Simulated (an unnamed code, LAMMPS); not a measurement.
# Relaxing amorphous SiO2 (96 atoms), part 2 of 4

How does amorphous SiO2 (96 atoms) relax, and what do bonds, charges and levels look like afterwards?

unnamed code; Kohn-Sham DFT, PBE, PAW (set soft_2), plane waves.

The cell: 32 Si and 64 O. The quench rate of 50 K/ps far exceeds what a furnace or splat quench reaches. The network of bonds at the start is that of the classical potential that made the cell. Only the Γ point is sampled in the main run, in a cell whose shortest periodic width is 11 Å.

So far. Step 3 (Single point at the start): The r.m.s. force component of 0.69 eV/Å sets the starting point.

## Step 4: Cell and atoms relaxed

The cell is relaxed with the atoms, since the starting lattice needn't suit this functional.

Input file input.yaml:

```yaml
crystal:
  lattice:
    - [11.3216, 0.0, 0.0]
    - [0.0, 11.3216, 0.0]
    - [0.0, 0.0, 11.3216]
  atoms:
    [... the 96 atom lines of step 3 ...]
kpoints:
  mp_grid: { grid: [1, 1, 1] }
hamiltonian:
  xc: pbe
scf:
  occupations: { method: fermi_dirac, width: 0.025 }
output:
  forces: true
relax:
  f_tol: 0.04
  max_steps: 250
  cell: {}
```

Run with:

```
> dft run input.yaml --threads 4 --pin off --max-ram 8192MiB --backend cpu --events-out ev --progress --plain --runs-dir out
```

Numbers of over 12 decimals in the logs are rounded to 6 here.

The log of the run:

```text
[...]
Crystal: 96 atoms, lattice volume = 1451.187 Å³
Basis set: ecut = 420 eV, 28353 PW (Γ), exchange–correlation on 160×160×160 points (8 copies of the dense FFT grid, shifted against one another)
Bands: 352, of which v1, the nominal top of the filled ones, is band 256 counted from 1 (255 counted from 0)
Symmetry: 1 space group operations
[...]
k-points: 1
[...]
SCF iter   1: F=—  HF=-56762.388334 eV  |F-HF|=—  |Δ(HF+E_count)|=         —  Δρ=1.90e-3  dr2=4.47e-2  ethr=1.77e-3  ⟨swp⟩=6.0  Hψ=1681  notcnv=0  defer=56
[...]
SCF iter   9: F=-56762.397562 eV  HF=-56762.397562 eV  |F-HF|=7.95e-9  |Δ(HF+E_count)|=   7.21e-8  Δρ=7.03e-7  dr2=8.42e-9  ethr=1.95e-11  ⟨swp⟩=4.0  Hψ=1034  notcnv=0
SCF 1 converged in 9 iterations: F = -56762.397562 eV  dr2 = 8.42e-9
[...]
relax step   1: F+E_penalty+E_count = -56762.39756151 eV  Δ(F+E_penalty+E_count) = +0.000e0 eV  max|allowed force component| = 2.377e0 eV/Å  Δτ_max = 0.0000 Å  P = +1.976 GPa  Ω = 1451.187 Å³  (9 SCF iters, dr2 threshold 1.00e-7 eV, accepted)
[... from here on, the SCF cycles and remarks between the steps are left out ...]
relax step   2: F+E_penalty+E_count = -56763.84402655 eV  Δ(F+E_penalty+E_count) = -1.446e0 eV  max|allowed force component| = 1.673e0 eV/Å  Δτ_max = 0.0613 Å  P = +1.065 GPa  Ω = 1455.892 Å³  energy of the carried Pulay correction = -1.504e-2 eV  (6 SCF iters, dr2 threshold 9.60e-6 eV, accepted)
relax step   3: F+E_penalty+E_count = -56766.29380039 eV  Δ(F+E_penalty+E_count) = -2.450e0 eV  max|allowed force component| = 3.823e-1 eV/Å  Δτ_max = 0.2000 Å  P = +0.373 GPa  Ω = 1416.545 Å³  energy of the carried Pulay correction = +1.123e-1 eV  (7 SCF iters, dr2 threshold 9.60e-6 eV, accepted)
relax step   4: F+E_penalty+E_count = -56766.60420710 eV  Δ(F+E_penalty+E_count) = -3.104e-1 eV  max|allowed force component| = 1.009e-1 eV/Å  Δτ_max = 0.2000 Å  P = -0.009 GPa  Ω = 1400.601 Å³  energy of the carried Pulay correction = +1.649e-1 eV  (7 SCF iters, dr2 threshold 9.13e-6 eV, accepted)
relax step   5: F+E_penalty+E_count = -56766.62901442 eV  Δ(F+E_penalty+E_count) = -2.481e-2 eV  max|allowed force component| = 4.951e-2 eV/Å  Δτ_max = 0.1479 Å  P = -0.005 GPa  Ω = 1402.581 Å³  energy of the carried Pulay correction = +1.583e-1 eV  (7 SCF iters, dr2 threshold 6.37e-7 eV, accepted)
relax step   6: F+E_penalty+E_count = -56766.63101399 eV  Δ(F+E_penalty+E_count) = -2.000e-3 eV  max|allowed force component| = 3.601e-2 eV/Å  Δτ_max = 0.0291 Å  P = +0.010 GPa  Ω = 1402.510 Å³  energy of the carried Pulay correction = +1.585e-1 eV  (7 SCF iters, dr2 threshold 1.53e-7 eV, accepted)
relax step   7: F+E_penalty+E_count = -56766.54595151 eV  Δ(F+E_penalty+E_count) = +8.506e-2 eV  max|allowed force component| = 3.626e-2 eV/Å  Δτ_max = 0.0000 Å  P = -0.126 GPa  Ω = 1402.510 Å³  stress off target by 2.69e-1 GPa  SCF on the basis re-selected at this cell (its energy is not comparable with the rows above)  (6 SCF iters)
relax step   8: F+E_penalty+E_count = -56766.56364914 eV  Δ(F+E_penalty+E_count) = -1.770e-2 eV  max|allowed force component| = 1.103e-2 eV/Å  Δτ_max = 0.0199 Å  P = +0.019 GPa  Ω = 1398.771 Å³  energy of the carried Pulay correction = +1.249e-2 eV  (7 SCF iters, dr2 threshold 1.81e-7 eV, accepted)
relax step   9: F+E_penalty+E_count = -56766.55576255 eV  Δ(F+E_penalty+E_count) = +7.887e-3 eV  max|allowed force component| = 1.105e-2 eV/Å  Δτ_max = 0.0000 Å  P = +0.009 GPa  Ω = 1398.771 Å³  stress off target by 2.04e-2 GPa  SCF on the basis re-selected at this cell (its energy is not comparable with the rows above)  (5 SCF iters)
[...]
SCF converged after 5 iterations
Free energy (F): -56766.555763 eV
[...]
Internal energy: -56766.555763 eV  (E = F + TS)
E sigma→0 (E₀):  -56766.555763 eV
Fermi energy:    3.931467 eV
[...]
--- Forces (eV/Å), atoms counted from 1 ---
  atom   1  Si    -0.00043725     0.00409434    -0.00448027
  atom   2  Si    -0.00567789     0.00231666     0.00229420
  atom   3  Si    -0.00013496     0.00045175     0.00313840
  atom   4  Si     0.00042084     0.00027585     0.00859856
  atom   5  Si     0.00300052     0.00482335     0.00396203
  atom   6  Si     0.00557398    -0.00675263     0.00089399
  atom   7  Si     0.00648408     0.00328910    -0.00302743
  atom   8  Si    -0.00402033    -0.00539185    -0.00415914
  atom   9  Si     0.00238433     0.00252192     0.00196890
  atom  10  Si     0.00384028    -0.00275510     0.00161791
  atom  11  Si    -0.00264066    -0.00284187     0.00351834
  atom  12  Si     0.00020714     0.00591300     0.00274794
  atom  13  Si    -0.00649522    -0.00523352     0.00124679
  atom  14  Si     0.01104896     0.00210861     0.00559713
[...]
atom  95  O      0.00053968     0.00047140    -0.00197229
  atom  96  O     -0.00393112    -0.00397337    -0.00679474
  max |Σ_I F_I| component: 3.24e-5 eV/Å
--- Stress (GPa, compression-positive) ---
        0.010747      -0.002492       0.006047
       -0.002494       0.019557       0.003627
        0.006050       0.003626      -0.002771
  P = ⅓ Tr σ = 0.0092 GPa (0.092 kbar)
--- Relaxed structure (7 steps of the walk, 7 accepted, 2 SCFs on fresh bases) ---
  F+E_penalty+E_count = -56766.55576255 eV   max|allowed force component| = 1.105e-2 eV/Å   (the final SCF, on the basis selected at the relaxed cell)
  cell:  # Å, volume = 1398.7708 Å³
    - [11.174538, -0.010168, -0.167347]
    - [-0.010168, 10.880213, -0.080172]
    - [-0.167347, -0.080172, 11.507922]
  atoms:
    - { symbol: Si, position: [0.327490, 0.240687, 0.604384] }
    - { symbol: Si, position: [0.017579, 0.149359, 0.058896] }
    - { symbol: Si, position: [0.355052, 0.064024, 0.812663] }
    - { symbol: Si, position: [0.937580, 0.010128, 0.457478] }
[...]
- { symbol: O, position: [0.159468, 0.138613, 0.087170] }
```

Wall time 2 min (4 threads of Arm Neoverse V2, shared host); peak memory 1.6 GiB.

Step by step:

| step | energy less that of the first step (eV) | largest force component (eV/Å) | pressure (GPa) | volume (Å³) |
| --- | --- | --- | --- | --- |
| 1 | 0.0000 | 2.3768 | 1.98 | 1451.19 |
| 2 | -1.4465 | 1.6732 | 1.06 | 1455.89 |
| 3 | -3.8962 | 0.3823 | 0.37 | 1416.54 |
| 4 | -4.2066 | 0.1009 | -0.01 | 1400.60 |
| 5 | -4.2315 | 0.0495 | -0.01 | 1402.58 |
| 6 | -4.2335 | 0.0360 | 0.01 | 1402.51 |
| 7* | -4.1484 | 0.0363 | -0.13 | 1402.51 |
| 8 | -4.1661 | 0.0110 | 0.02 | 1398.77 |
| 9* | -4.1582 | 0.0110 | 0.01 | 1398.77 |

Relaxation steps marked * repeat the geometry before them on a plane-wave basis chosen anew for their cell, so energy and pressure can jump there.

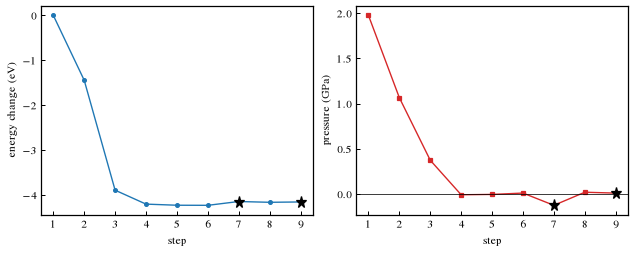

Energy and pressure along the relaxation. Stars mark steps on a basis chosen anew.

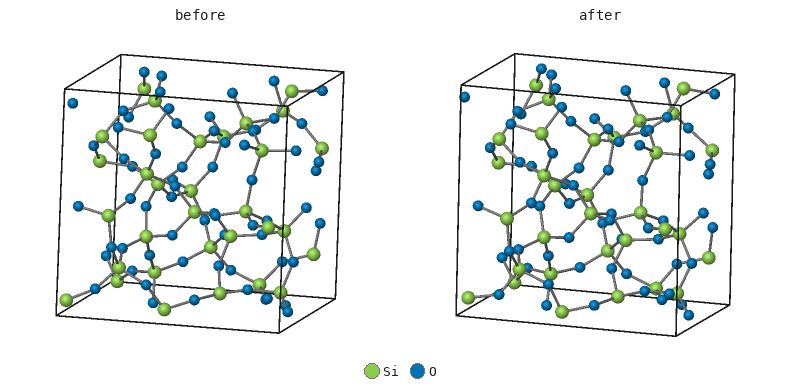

Before and after, at one scale. Bonds to atoms that aren't drawn are left out.

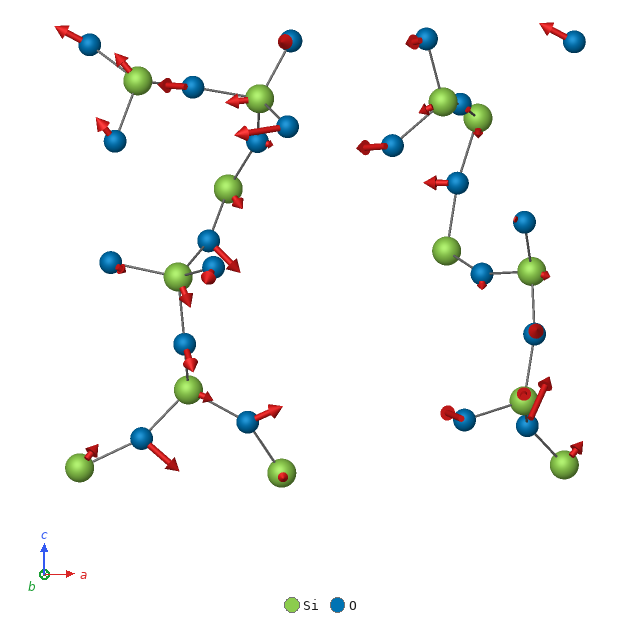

Displacements in the relaxation, exaggerated, measured against the changing cell; the longest in the cell stands for 0.49 Å. Drawn is a slice 4 Å thick, seen along the normal of the ac plane. Bonds to atoms that aren't drawn are left out.

```
     cell as run  before   after  change
           a (Å)  11.322  11.176  -1.3 %
           b (Å)  11.322  10.881  -3.9 %
           c (Å)  11.322  11.509  +1.7 %
           α (°)   90.00   90.82  +0.9 %
           β (°)   90.00   91.69  +1.9 %
           γ (°)   90.00   90.10  +0.1 %
volume (Å³/atom)   15.12   14.57  -3.6 %
```

The atoms that moved most (Å, as changes of fractional coordinates times the final cell):

| atom | dx | dy | dz | length |
| --- | --- | --- | --- | --- |
| O52 | 0.189 | 0.294 | 0.350 | 0.495 |
| O71 | -0.130 | 0.457 | 0.029 | 0.476 |
| O56 | -0.412 | -0.154 | -0.048 | 0.443 |
| O37 | 0.207 | -0.318 | -0.089 | 0.390 |
| O61 | -0.246 | 0.270 | -0.042 | 0.367 |
| O96 | 0.271 | -0.051 | -0.236 | 0.363 |
| O77 | -0.237 | 0.229 | -0.001 | 0.329 |
| O35 | 0.160 | -0.174 | -0.228 | 0.328 |

The relaxation changed the energy by -43.3 meV/atom, and atoms moved by 0.20 Å r.m.s., 0.49 Å at most.

## Step 5: Structure statistics after relaxation

Bonds before and after, by the cutoffs listed below:

```csv
pair,bonds before,bonds after,mean before (Å),mean after (Å),spread before (Å),spread after (Å)
O-Si,128,128,1.619,1.631,0.021,0.012
```

Density 2.28 g/cm³, 14.57 Å³ an atom.

Pair distribution functions g(r), in bins of 0.2 Å:

| r (Å) | total | O-O | O-Si | Si-Si |
| --- | --- | --- | --- | --- |
| 1.60 | 5.85 | 0.00 | 13.10 | 0.00 |
| 1.80 | 0.00 | 0.00 | 0.00 | 0.00 |
| 2.00 | 0.00 | 0.00 | 0.00 | 0.00 |
| 2.20 | 0.00 | 0.00 | 0.00 | 0.00 |
| 2.40 | 0.00 | 0.00 | 0.00 | 0.00 |
| 2.60 | 2.41 | 5.41 | 0.00 | 0.00 |
| 2.80 | 0.94 | 2.09 | 0.00 | 0.13 |
| 3.00 | 0.54 | 0.18 | 0.06 | 3.95 |
| 3.20 | 0.75 | 0.51 | 0.36 | 3.25 |
| 3.40 | 0.72 | 0.58 | 1.05 | 0.00 |
| 3.60 | 0.88 | 0.63 | 1.33 | 0.00 |
| 3.80 | 0.94 | 0.72 | 1.36 | 0.15 |
| 4.00 | 1.06 | 0.61 | 1.67 | 0.40 |
| 4.20 | 1.38 | 0.66 | 2.22 | 0.86 |
| 4.40 | 0.94 | 0.88 | 0.98 | 1.07 |
| 4.60 | 0.82 | 1.04 | 0.59 | 0.87 |
| 4.80 | 1.26 | 1.64 | 0.72 | 1.89 |
| 5.00 | 1.30 | 1.80 | 0.68 | 1.75 |
| 5.20 | 1.08 | 1.35 | 0.84 | 1.04 |

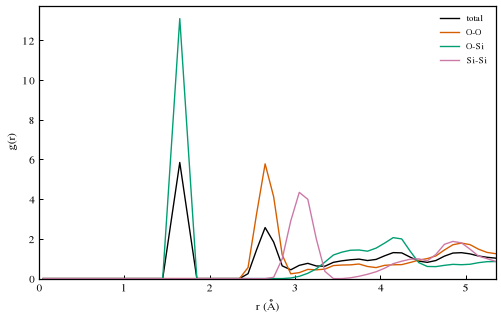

Pair distribution functions, lightly smoothed.

Bonds by pair of elements; cutoffs follow the first minimum of g(r), held within bounds set by covalent radii, and pairs that aren't listed don't count as bonded:

```csv
pair A-B,cutoff (Å),bonds,mean length (Å),spread (Å),shortest (Å),B about A,A about B
O-Si,2.08,128,1.63,0.012,1.60,2,4
```

How many atoms have how many bonded neighbours:

```csv
element,mean,2,4
O,2,64,0
Si,4,0,32
```

Bond angles, per cent of each kind in bins of 5°:

| angle (°) | O-Si-O | Si-O-Si |
| --- | --- | --- |
| 100–105 | 9.9 | 0.0 |
| 105–110 | 46.9 | 0.0 |
| 110–115 | 38.5 | 0.0 |
| 115–120 | 4.2 | 0.0 |
| 120–125 | 0.5 | 1.6 |
| 125–130 | 0.0 | 10.9 |
| 130–135 | 0.0 | 12.5 |
| 135–140 | 0.0 | 21.9 |
| 140–145 | 0.0 | 10.9 |
| 145–150 | 0.0 | 9.4 |
| 150–155 | 0.0 | 15.6 |
| 155–160 | 0.0 | 6.2 |
| 160–165 | 0.0 | 1.6 |
| 165–170 | 0.0 | 6.2 |
| 170–175 | 0.0 | 1.6 |
| 175–180 | 0.0 | 1.6 |

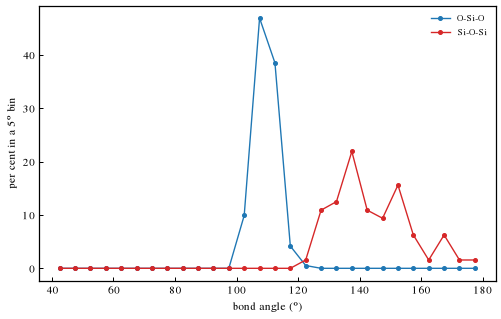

Distributions of the most common bond angles.

Bond angles (no mean is given where the spread exceeds 20°):

| angle | count | mean (°) | spread (°) |
| --- | --- | --- | --- |
| O-Si-O | 192 | 110 | 3.4 |
| Si-O-Si | 64 | 144 | 12.2 |

Oxygen atoms by the number of network formers (Si, P, Ge, B, Al, As, Ga) bound to them:

| network formers bound to O | O atoms | per cent |
| --- | --- | --- |
| 0 | 0 | 0 |
| 1 | 0 | 0 |
| 2 | 64 | 100 |

Network units: each former by its oxygen neighbours and how many of them bridge to another former:

```
former  O neighbours  bridging O  atoms
    Si             4           4     32
```

Rings of the network by King's shortest-path rule, up to 12 atoms, one path for each pair of neighbours; H, halogens, alkali and alkaline-earth atoms are left out, and the last column divides by all other atoms, bonded or not:

```csv
ring size (atoms),rings,per network atom
8,6,0.062
10,12,0.125
12,17,0.177
```

Counting bonds as in the table, all O atoms have 2 and all Si atoms have 4 bonded neighbours. The O-Si-O angle averages 110° with a spread of 3°. 100 % of the oxygens bridge two formers (Si) and 0 % are non-bridging. The commonest Si unit has 4 oxygens, 4 of them shared with other formers (32 of 32 atoms). Rings of 12 atoms are the most common (49 % of those counted); sizes run from 8 to 12, where the search stops.

[end of part 2 of 4]

[Logs are printed without paths, hosts, clocks, repeated set-up lines and the standing remarks that a program may print on its own settings, such as how far it seeks lower states.]

[Hosts, paths, dates, database ids (printed as entryN), source tags and the programs' standing remarks are cut or masked in the printed files.]
